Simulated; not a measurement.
**1T-CdBrI bilayer (like faces together) in a perpendicular field**

Aim: how the 1T-CdBrI bilayer (like faces together) screens a field along its normal, and what the field does to its bands. A positive field points along +c.

Method: plane-wave DFT, LDA, built-in PAW, in the first sound run; inputs show where later runs differ.

**1. Starting point**

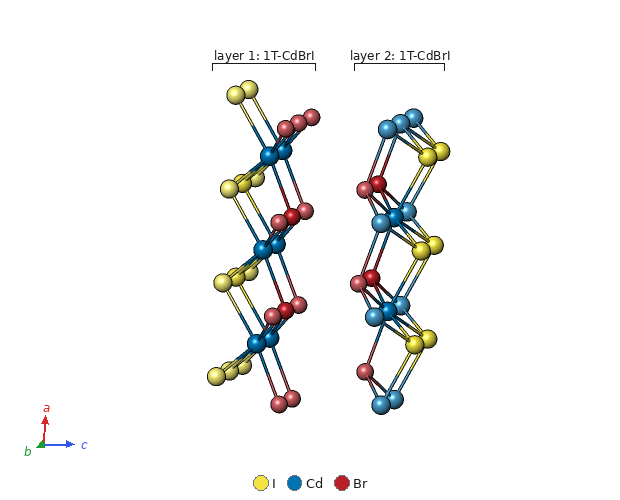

Start, viewed from the side, with the c axis across the page; iodine yellow, cadmium blue, bromine red. 2×1×1 cells are drawn. Some periodic images of atoms are drawn too.

The cell holds 6 atoms: 2 I, 2 Cd and 2 Br. Cell: a = 4.200 Å, b = 4.200 Å, c = 46.420 Å, α = 90.0°, β = 90.0°, γ = 120.0°. Regions: layer 1: 1T-CdBrI, 3 atoms (1 I, 1 Cd and 1 Br); layer 2: 1T-CdBrI, 3 atoms (1 I, 1 Cd and 1 Br). Vacuum lies along c.

As a file:

```cif
data_structure
_symmetry_space_group_name_H-M 'P 1'
_symmetry_Int_Tables_number 1
_cell_length_a 4.2000
_cell_length_b 4.2000
_cell_length_c 46.4195
_cell_angle_alpha 90.000
_cell_angle_beta 90.000
_cell_angle_gamma 120.000
_cell_volume 709.14
loop_
_atom_site_label
_atom_site_type_symbol
_atom_site_fract_x
_atom_site_fract_y
_atom_site_fract_z
_atom_site_occupancy
I1 I 0.66667 0.33333 0.41685 1
Cd2 Cd 0.00000 0.00000 0.44605 1
Br3 Br 0.33333 0.66667 0.46553 1
I4 I 0.00000 0.00000 0.58315 1
Cd5 Cd 0.33333 0.66667 0.55395 1
Br6 Br 0.66667 0.33333 0.53447 1
```

**2. Relaxing the slab**

The starting cell is a guess, so the in-plane lattice and the atoms are relaxed first, with the slab cut off from its images along the normal.

Contents of input.yaml:

```yaml
crystal:
  lattice:
    - [4.2, 0.0, 0.0]
    - [-2.1, 3.6373066959, 0.0]
    - [0.0, 0.0, 46.4195129697]
  atoms:
    - { symbol: I, position: [0.6666666667, 0.3333333333, 0.4168505605] }
    - { symbol: Cd, position: [0.0, 0.0, 0.4460508776] }
    - { symbol: Br, position: [0.3333333333, 0.6666666667, 0.4655317366] }
    - { symbol: I, position: [0.0, 0.0, 0.5831494395] }
    - { symbol: Cd, position: [0.3333333333, 0.6666666667, 0.5539491224] }
    - { symbol: Br, position: [0.6666666667, 0.3333333333, 0.5344682634] }
  periodic: [true, true, false]
kpoints:
  mp_grid: { grid: [12, 12, 1] }
hamiltonian:
  xc: lda
scf:
  occupations: { method: fermi_dirac, width: 0.05 }
  convergence: { dr2_threshold: 1.0e-09 }
relax:
  f_tol: 0.004
  max_steps: 90
  cell: {}
output:
  write_potential: true
  write_density: true
  volumetric_format: npy
```

Run with:

```console
$ dft run input.yaml --threads 4 --pin off --max-ram 12288MiB --backend cpu --events-out ev --progress --plain --runs-dir out
```

Numbers of over 12 decimals in the logs are rounded to 6 here.

The program printed:

```text
Warning: relax.cell: scf.convergence.dr2_threshold = 1e-9 eV is looser than the 1.91094280427e-10 eV advised for a relaxation that steers and ends on the stress (1e-10 eV for each atom of the cell: 6, times the square of relax.cell.stress_2d_tol = 0.05 N/m over 17.7 Å (the atoms' height at the walk's start and 5 Å past either face), 2.822e-2 GPa, over a crystal's default 0.05). What an SCF threshold leaves in a stress goes as its square root, and in the free energy as the threshold itself, and one threshold admits the most on a small cell: [figures from the program's tests cut] Set scf.convergence.dr2_threshold to 1.91094280427e-10 eV or tighter. [rest of the remark cut]
Engine: dft, x86_64-unknown-linux-gnu
Pseudopotentials: kind: paw
Pseudopotential: I, paw, valence charge 17, recommended cutoff 420 eV (normal), I.paw
Pseudopotential: Cd, paw, valence charge 20, recommended cutoff 420 eV (normal), Cd.paw
Pseudopotential: Br, paw, valence charge 7, recommended cutoff 420 eV (normal), Br.paw
Functional definition: SPW92
  exchange = slater_x
  correlation = pw_c
Crystal: 6 atoms, lattice volume = 709.136 Å³
Basis set: ecut = 420 eV, 13661 PW (Γ)
Bands: 53, of which v1, the nominal top of the filled ones, is band 44 counted from 1 (43 counted from 0)
Symmetry: 6 space group operations
Space group: P3m1 (ITA 156), of the structure as read, at distance tolerance 8.9e-5 Å
k-points: 19 of 144 (time reversal used)
Non-local potential: I, projectors of the file, l = 0: 2, l = 1: 2, l = 2: 2, l = 3: 2
Non-local potential: Cd, projectors of the file, l = 0: 3, l = 1: 2, l = 2: 2, l = 3: 1
Non-local potential: Br, projectors of the file, l = 0: 2, l = 1: 2, l = 2: 2
PAW form: soft (Blöchl's): semilocal exchange-correlation on the pseudo side does not see the compensation charge
PAW frozen core: I, regenerated for the run's functional, and the local potential with it (the file was generated under x = pbe(κ = 0.804, μ = 0.219515), c = pbe(β = 0.066725))
PAW frozen core: Cd, regenerated for the run's functional, and the local potential with it (the file was generated under x = pbe(κ = 0.804, μ = 0.219515), c = pbe(β = 0.066725))
PAW frozen core: Br, regenerated for the run's functional, and the local potential with it (the file was generated under x = pbe(κ = 0.804, μ = 0.219515), c = pbe(β = 0.066725))
PAW one-centre angular grid: I, 590 points (default); XC on 64 Gauss nodes
PAW one-centre angular grid: Cd, 590 points (default); XC on 64 Gauss nodes
PAW one-centre angular grid: Br, 110 points (default); XC on 64 Gauss nodes
Initial density: superposition of atomic densities (neutral atoms: chi_scale 0, normalization atom), corrected by the library's trained network
Initial wavefunctions: pseudopotential atomic-orbital guess
Functional: x = slater, c = lda
SCF iter   1: F=—  HF=-36336.964114 eV  |F-HF|=—  |Δ(HF+E_count)|=         —  Δρ=3.29e-3  dr2=6.99e-2  ethr=1.77e-3  ⟨swp⟩=22.1  Hψ=7843  notcnv=0  defer=19
preconditioner: auto → Resta (q_TF=auto, 1.927 Å⁻¹)  ε∞=1.7  [insulator: Δε(μ)=2.315 eV  Ē_g=12.003 eV  σ=0.050 eV  W_gap=1.00  n_scr=106 (ndim 8)  ℏωp=10.1 eV  f_vac=0.752  D(μ)=0.00/eV (n_scr^D=0)  ε∞_Penn≈1.7  vacuum switching on, ρ_ref=1.0e-2 e/Å³]
SCF iter   2: F=—  HF=-36336.952871 eV  |F-HF|=—  |Δ(HF+E_count)|=   1.12e-2  Δρ=1.31e-3  dr2=1.47e-2  ethr=7.94e-5  ⟨swp⟩=4.1  Hψ=2695  notcnv=0  defer=78
SCF iter   3: F=—  HF=-36336.951089 eV  |F-HF|=—  |Δ(HF+E_count)|=   1.78e-3  Δρ=6.59e-4  dr2=4.84e-3  ethr=1.67e-5  ⟨swp⟩=3.7  Hψ=1919  notcnv=0  defer=76
SCF iter   4: F=—  HF=-36336.950409 eV  |F-HF|=—  |Δ(HF+E_count)|=   6.80e-4  Δρ=1.97e-4  dr2=2.35e-4  ethr=5.50e-6  ⟨swp⟩=2.3  Hψ=1243  notcnv=0  defer=76
SCF iter   5: F=—  HF=-36336.950449 eV  |F-HF|=—  |Δ(HF+E_count)|=   4.06e-5  Δρ=4.76e-5  dr2=1.32e-5  ethr=2.67e-7  ⟨swp⟩=3.3  Hψ=1954  notcnv=0  defer=76
SCF iter   6: F=—  HF=-36336.950455 eV  |F-HF|=—  |Δ(HF+E_count)|=   6.15e-6  Δρ=1.17e-5  dr2=1.10e-6  ethr=1.50e-8  ⟨swp⟩=3.1  Hψ=2033  notcnv=0  defer=76
SCF iter   7: F=—  HF=-36336.950161 eV  |F-HF|=—  |Δ(HF+E_count)|=   2.95e-4  Δρ=4.14e-6  dr2=2.11e-7  ethr=1.25e-9  ⟨swp⟩=3.0  Hψ=2011  notcnv=0  defer=76
SCF iter   8: F=—  HF=-36336.950161 eV  |F-HF|=—  |Δ(HF+E_count)|=   1.45e-7  Δρ=1.70e-6  dr2=1.39e-7  ethr=2.40e-10  ⟨swp⟩=3.1  Hψ=1850  notcnv=0  defer=76
SCF iter   9: F=—  HF=-36336.950161 eV  |F-HF|=—  |Δ(HF+E_count)|=   1.24e-8  Δρ=5.71e-7  dr2=2.39e-9  ethr=1.58e-10  ⟨swp⟩=2.9  Hψ=1366  notcnv=0  defer=76
SCF iter  10: F=-36336.950161 eV  HF=-36336.950161 eV  |F-HF|=5.38e-10  |Δ(HF+E_count)|=   2.05e-9  Δρ=2.25e-7  dr2=3.42e-10  ethr=1.14e-12  ⟨swp⟩=12.2  Hψ=7846  notcnv=0
SCF 1 converged in 10 iterations: F = -36336.950161 eV  dr2 = 3.42e-10
  greatest PAW one-centre occupation: 1.000 electrons in one spin orbital (limit 2), on the Cd atom at site 1 (counted from 0), in its partial waves of l = 0
relax step   1: F+E_penalty+E_count = -36336.95016068 eV  Δ(F+E_penalty+E_count) = +0.000e0 eV  max|allowed force component| = 2.796e0 eV/Å  Δτ_max = 0.0000 Å  P = +13.151 N/m  Ω = 709.136 Å³  fix = [c, alpha, beta]  reactions: c +0.000 N/m  (10 SCF iters, accepted)
Crystal: 6 atoms, lattice volume = 722.567 Å³
Basis set: ecut = 420 eV, 14057 PW (Γ)
Initial density: handed on by an earlier stage of this run
Initial wavefunctions: those handed on with the density
iter 1 solved again at ethr=4.16e-5 eV; its pass at ethr=3.10e-3 eV (dr2=3.66e-2 eV) is discarded
SCF iter   1: F=—  HF=-36338.496290 eV  |F-HF|=—  |Δ(HF+E_count)|=         —  Δρ=2.94e-3  dr2=3.53e-2  ethr=4.16e-5  ⟨swp⟩=4.8  Hψ=7058  notcnv=0  defer=2
preconditioner: auto → Resta (q_TF=auto, 1.921 Å⁻¹)  ε∞=1.7  [insulator: Δε(μ)=2.358 eV  Ē_g=11.709 eV  σ=0.050 eV  W_gap=1.00  n_scr=106 (ndim 8)  ℏωp=10.0 eV  f_vac=0.744  D(μ)=0.00/eV (n_scr^D=0)  ε∞_Penn≈1.7  vacuum switching on, ρ_ref=9.9e-3 e/Å³]
SCF iter   2: F=—  HF=-36338.486860 eV  |F-HF|=—  |Δ(HF+E_count)|=   9.43e-3  Δρ=1.39e-3  dr2=6.25e-3  ethr=4.01e-5  ⟨swp⟩=2.1  Hψ=1296  notcnv=0  defer=1
SCF iter   3: F=—  HF=-36338.485786 eV  |F-HF|=—  |Δ(HF+E_count)|=   1.07e-3  Δρ=2.80e-4  dr2=4.46e-4  ethr=7.11e-6  ⟨swp⟩=2.2  Hψ=1704  notcnv=0  defer=1
SCF iter   4: F=—  HF=-36338.485730 eV  |F-HF|=—  |Δ(HF+E_count)|=   5.61e-5  Δρ=9.74e-5  dr2=9.81e-5  ethr=5.07e-7  ⟨swp⟩=3.1  Hψ=2000  notcnv=0  defer=1
SCF iter   5: F=—  HF=-36338.485687 eV  |F-HF|=—  |Δ(HF+E_count)|=   4.28e-5  Δρ=2.64e-5  dr2=2.34e-5  ethr=1.12e-7  ⟨swp⟩=3.2  Hψ=1913  notcnv=0  defer=1
[...]
relax step   5: F+E_penalty+E_count = -36339.08194833 eV  Δ(F+E_penalty+E_count) = -4.677e-2 eV  max|allowed force component| = 1.145e-1 eV/Å  Δτ_max = 0.1953 Å  P = -0.761 N/m  Ω = 668.011 Å³  energy of the carried Pulay correction = +2.222e-3 eV  fix = [c, alpha, beta]  reactions: c -0.000 N/m  (10 SCF iters, accepted)
[...]
relax step   6: F+E_penalty+E_count = -36339.08810121 eV  Δ(F+E_penalty+E_count) = -6.153e-3 eV  max|allowed force component| = 4.713e-2 eV/Å  Δτ_max = 0.0431 Å  P = +0.192 N/m  Ω = 659.444 Å³  energy of the carried Pulay correction = +2.701e-3 eV  fix = [c, alpha, beta]  reactions: c +0.000 N/m  (10 SCF iters, accepted)
[...]
relax step   7: F+E_penalty+E_count = -36339.08919556 eV  Δ(F+E_penalty+E_count) = -1.094e-3 eV  max|allowed force component| = 5.606e-3 eV/Å  Δτ_max = 0.0265 Å  P = -0.001 N/m  Ω = 658.843 Å³  energy of the carried Pulay correction = +2.735e-3 eV  fix = [c, alpha, beta]  reactions: c -0.000 N/m  (8 SCF iters, accepted)
[...]
relax step   8: F+E_penalty+E_count = -36339.08923237 eV  Δ(F+E_penalty+E_count) = -3.681e-5 eV  max|allowed force component| = 9.042e-4 eV/Å  Δτ_max = 0.0049 Å  P = -0.002 N/m  Ω = 658.720 Å³  energy of the carried Pulay correction = +2.742e-3 eV  fix = [c, alpha, beta]  reactions: c -0.000 N/m  (7 SCF iters, accepted)
Initial wavefunctions: pseudopotential atomic-orbital guess (no wavefunctions were taken with the density)
iter 1 solved again at ethr=1.19e-6 eV; its pass at ethr=3.10e-3 eV (dr2=1.05e-3 eV) is discarded
SCF iter   1: F=—  HF=-36339.086434 eV  |F-HF|=—  |Δ(HF+E_count)|=         —  Δρ=5.23e-5  dr2=2.72e-6  ethr=1.19e-6  ⟨swp⟩=5.7  Hψ=10571  notcnv=0  defer=2
eigensolver tolerance schedule: the retry pair's looser diagonalisation over-reported the residual by 384.18 of it (diagonalisation noise at 0.17 of the residual, at the tolerance the schedule requests for it); recorded, not acted on — ethr = c·dr2/N_el stays at c = 1.0e-1
preconditioner: auto → Resta (q_TF=auto, 1.951 Å⁻¹)  ε∞=1.8  [insulator: Δε(μ)=2.260 eV  Ē_g=11.511 eV  σ=0.050 eV  W_gap=1.00  n_scr=94 (ndim 8)  ℏωp=10.4 eV  f_vac=0.716  D(μ)=0.00/eV (n_scr^D=0)  ε∞_Penn≈1.8  vacuum switching on, ρ_ref=9.6e-3 e/Å³]
SCF iter   2: F=—  HF=-36339.086533 eV  |F-HF|=—  |Δ(HF+E_count)|=   9.94e-5  Δρ=2.45e-5  dr2=6.23e-7  ethr=3.09e-9  ⟨swp⟩=4.1  Hψ=2733  notcnv=0  defer=1
SCF iter   3: F=—  HF=-36339.086533 eV  |F-HF|=—  |Δ(HF+E_count)|=   1.63e-7  Δρ=4.80e-6  dr2=1.18e-7  ethr=7.08e-10  ⟨swp⟩=3.1  Hψ=1821  notcnv=0  defer=1
SCF iter   4: F=—  HF=-36339.086533 eV  |F-HF|=—  |Δ(HF+E_count)|=   5.62e-9  Δρ=1.29e-6  dr2=5.69e-8  ethr=1.34e-10  ⟨swp⟩=3.2  Hψ=2066  notcnv=0  defer=1
SCF iter   5: F=—  HF=-36339.086533 eV  |F-HF|=—  |Δ(HF+E_count)|=   8.82e-9  Δρ=5.06e-7  dr2=1.75e-9  ethr=6.46e-11  ⟨swp⟩=2.2  Hψ=1250  notcnv=0  defer=1
SCF iter   6: F=-36339.086533 eV  HF=-36339.086533 eV  |F-HF|=3.71e-10  |Δ(HF+E_count)|=  1.75e-10  Δρ=1.76e-7  dr2=2.17e-10  ethr=1.14e-12  ⟨swp⟩=36.1  Hψ=8627  notcnv=0
the search or the solves at the SCF's close may have found levels that the self-consistency loop had missed (the run counts none). By its estimate they hold under 1e-12 electrons; where the run keeps them, the occupations were computed again with them
SCF 9 converged in 6 iterations: F = -36339.086533 eV  dr2 = 2.17e-10
relax step   9: F+E_penalty+E_count = -36339.08653323 eV  Δ(F+E_penalty+E_count) = +2.699e-3 eV  max|allowed force component| = 8.160e-4 eV/Å  Δτ_max = 0.0000 Å  P = -0.005 N/m  Ω = 658.720 Å³  fix = [c, alpha, beta]  reactions: c -0.000 N/m  stress off target by 5.12e-3 N/m on what of the cell is left free  SCF on the basis re-selected at this cell (its energy is not comparable with the rows above)  (6 SCF iters)
basis re-selected at this cell: Δ(F+E_penalty+E_count) = +2.699e-3 eV, ΔP = -0.003 N/m vs the last step (what re-selecting the basis moved, of the pressure what is left beyond the Pulay correction that the steps carried, after the strain that the cell walked since its last selection, with what the two solves' SCF thresholds leave and, on support functions, any second-order correction that the steps lacked; it is no m [...]
WARN: The output density's exchange-correlation potential varies sharply where the density is thin. Do not read a vacuum level from v_tot or v_xc, or from such a field of the output density. On a cell that repeats whose density bears no net charge and no dipole along the vacuum's axis use v_es (v_loc + v_h of the components); under efield.dipole_correction with no amplitude use v_es + v_field, which holds any externa [...]
SCF converged after 6 iterations
Free energy (F): -36339.086533 eV
Harris-Foulkes:  -36339.086533 eV  (|F-HF|=3.71e-10)
Internal energy: -36339.086533 eV  (E = F + TS)
E sigma→0 (E₀):  -36339.086533 eV
Fermi energy:    -5.061269 eV
--- Per-component energies (eV) ---
  E_band       = -2888.720276
  E_kinetic    = 1658.787156
  E_local      = -381628.911223  (includes V_loc(G=0)·N_el)
  E_nonlocal   = 56.093206
  E_hartree    = 189941.904695
  E_xc         = -1127.446054
  E_vxc        = -909.006240  (∫ρ·V_xc dr)
  E_paw        = -21538.165488  (= ΣΔE_a)
  E_vpaw       = -1949.491577  (= ΣTr[D̂ρ^β])
  E_aug_tail   = 0.000075  (compensation charges beyond the density's cutoff)
  E_ewald      = 176295.142510
  E_core_change = 3.508590  (= ΣΔE_core)
  E_smearing   = -0.000000  (= −TS)
  E_closure    = 0.000000  (closes the sum)
  Σ components = -36339.086533   (vs F -36339.086533, Δ=0.00e0)
--- Forces (eV/Å), atoms counted from 1 ---
  atom   1  I     -0.00000000     0.00000000    -0.00048695
  atom   2  Cd    -0.00000000     0.00000000    -0.00048897
  atom   3  Br     0.00000000    -0.00000000    -0.00082905
  atom   4  I     -0.00000000     0.00000000     0.00036775
  atom   5  Cd    -0.00000000     0.00000000     0.00038658
  atom   6  Br     0.00000000    -0.00000000     0.00076902
  max |Σ_I F_I| component: 2.82e-4 eV/Å
--- 2D stress c σ (N/m, compression-positive) ---
       -0.005123      -0.000000      -0.000000
        0.000000      -0.005123      -0.000000
       -0.000000      -0.000000      -0.000000
  P = ½ c Tr σ = -0.0051 N/m
--- Band table (eV; the first three rows and the last of 19) ---
  k-point 0: bands = [... 40 lower, -6.2515, -6.2515, -6.2425, -6.2425, -3.9827, -3.2229, -1.8814 (-1.8814°), -1.7697 (-1.7697°), ... 5 higher]
  k-point 1: bands = [... 40 lower, -6.5683, -6.5607, -6.2993, -6.2867, -3.6976, -3.0815, -1.5556 (-1.5556°), -1.4508 (-1.4508°), ... 5 higher]
  k-point 2: bands = [... 40 lower, -7.2390, -7.0031, -6.4182, -6.3909, -3.1619, -2.8780, -1.1927 (-1.1927°), -1.0778 (-1.0778°), ... 5 higher]
  k-point 18: bands = [... 40 lower, -7.5460, -7.4462, -7.0845, -6.9760, -3.0013, -2.9800, -0.3921, -0.3244, ... 5 higher]
  ° read free of the cell's end (the report's vacuum.weakly_bound_levels)
  °? not known for the slab's own: over its row's bound_up_to_ev there, or no deeper under its free states than its continued_xc_part_ev in size
--- Relaxed structure (8 steps of the walk, 8 accepted, 1 SCFs on fresh bases) ---
  F+E_penalty+E_count = -36339.08653323 eV   max|allowed force component| = 8.160e-4 eV/Å   (the final SCF, on the basis selected at the relaxed cell)
  cell:  # Å, volume = 658.7205 Å³
    - [4.047948, 0, 0]
    - [-2.023974, 3.505626, 0]
    - [0, 0, 46.4195129697]
  atoms:
    - { symbol: I, position: [0.666667, 0.333333, 0.399049] }
    - { symbol: Cd, position: [-7.900523932197716e-18, 0, 0.436393] }
    - { symbol: Br, position: [0.333333, 0.666667, 0.468385] }
    - { symbol: I, position: [1.456470222992706e-17, 0, 0.600954] }
    - { symbol: Cd, position: [0.333333, 0.666667, 0.563610] }
    - { symbol: Br, position: [0.666667, 0.333333, 0.531609] }
```

Run time: 3.2 min. Hardware: 4 threads of Intel Xeon Platinum 8175M at 2.50GHz (Skylake/Cascade Lake), shared host; peak memory 1.5 GiB.

Step by step:

```
step  energy less that of the first step (eV)  largest force component (eV/Å)  volume (Å³)
   1                                   0.0000                          2.7958       709.14
   2                                  -1.5352                          1.2682       722.57
   3                                  -1.9872                          0.2182       704.65
   4                                  -2.0850                          0.0735       689.38
   5                                  -2.1318                          0.1145       668.01
   6                                  -2.1379                          0.0471       659.44
   7                                  -2.1390                          0.0056       658.84
   8                                  -2.1391                          0.0009       658.72
  9*                                  -2.1364                          0.0008       658.72
```

Relaxation steps marked * repeat the geometry before them on a plane-wave basis chosen anew for their cell, so energy and pressure can jump there.

Forces are held to the 6 operations that the run works with; a distortion that breaks them can't arise in this run.

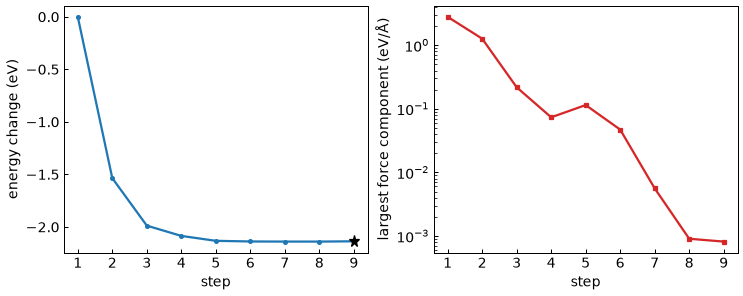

Energy and largest force along the relaxation. Stars mark steps on a basis chosen anew.

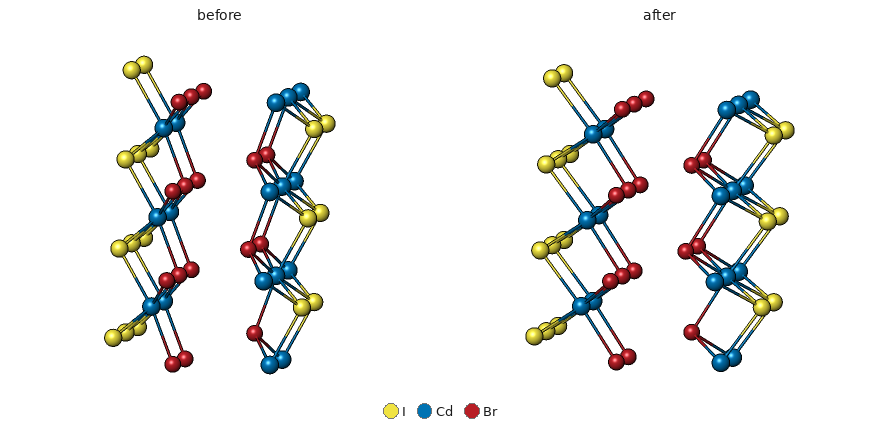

The structure before and after the relaxation, drawn at the same scale.

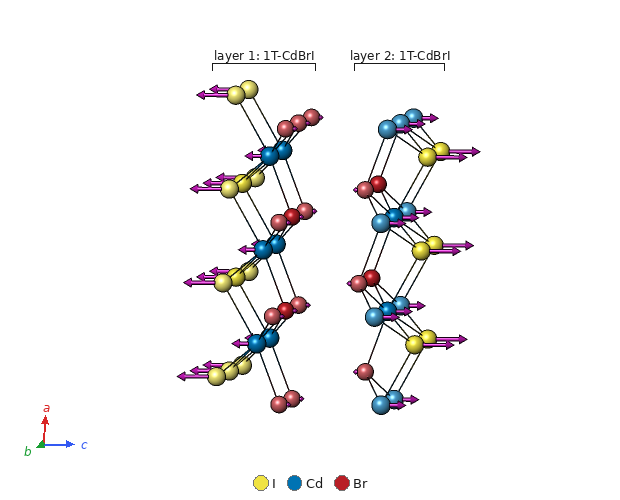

Displacements in the relaxation, exaggerated, measured against the changing cell; the longest in the cell stands for 0.83 Å. 2×1×1 cells are drawn. Some periodic images of atoms are drawn too.

```
cell as run  before  after  change
      a (Å)   4.200  4.048  -3.6 %
      b (Å)   4.200  4.048  -3.6 %
```

The atoms that moved most (Å, along periodic axes as changes of fractional coordinates times the final cell, across vacuum about the mean position):

```
atom     dx     dy      dz  length
  I4  0.000  0.000   0.826   0.826
  I1  0.000  0.000  -0.826   0.826
 Cd5  0.000  0.000   0.448   0.448
 Cd2  0.000  0.000  -0.448   0.448
 Br6  0.000  0.000  -0.133   0.133
 Br3  0.000  0.000   0.132   0.132
```

Final coordinates:

```xyz
6
Lattice="4.0479 0.0000 0.0000 -2.0240 3.5056 0.0000 0.0000 0.0000 46.4195" Properties=species:S:1:pos:R:3
I     2.0240    1.1685   18.5237
Cd    0.0000    0.0000   20.2571
Br    0.0000    2.3371   21.7422
I     0.0000    0.0000   27.8960
Cd    0.0000    2.3371   26.1625
Br    2.0240    1.1685   24.6770
```

This step gave:

```
gap on the k-mesh : 2.260 eV
```

The lattice constant a goes from 4.200 to 4.048 Å.

(Continued in part 2 of 4.)

[Logs are printed without paths, hosts, clocks, repeated set-up lines and the standing remarks that a program may print on its own settings, such as how far it seeks lower states.]

[Hosts, paths, dates, database ids (printed as entryN), source tags and the programs' standing remarks are cut or masked in the printed files.]

[Maps of the electrostatic potential energy from the program leave out the sawtooth potential of an applied field or a dipole correction, so their vacuum need not be flat; planar profiles and work functions include it.]
